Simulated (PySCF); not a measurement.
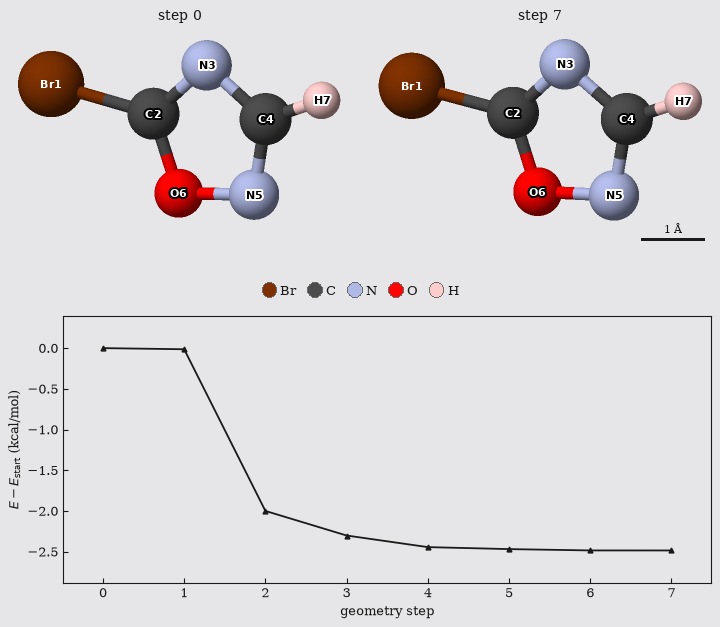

First and last geometry of a relaxation of C$_{2}$HBrN$_{2}$O, with the history of the run. Style: ball-and-stick. Shown at a tilt.

The start comes from GFN2-xTB. Its atoms were then displaced at random by about 0.01 Å.

Level of theory: PBE0-D3(BJ)/def2-SVP geometry optimisation, gas phase (PySCF). 

**What do the curves and the structures tell?**

It converged. The energy falls by 2.48 kcal/mol in 7 geometry steps. The atom that moves furthest after the best rigid fit is N3 (0.034 Å). Largest moves by element: N 0.034 Å, Br 0.031 Å, H 0.031 Å, O 0.031 Å, C 0.023 Å. Near-neighbour distances that change, for instance: N3–C4 1.318 → 1.366 Å, Br1–C2 1.864 → 1.840 Å, C4–N5 1.282 → 1.303 Å, N5–O6 1.357 → 1.373 Å.

Run time: the PBE0-D3(BJ)/def2-SVP geometry optimisation behind this (7 atoms in its input) took 30 s of wall time on one thread of Arm Neoverse V2, with a peak memory of 0.44 GiB. The host was shared with other jobs.
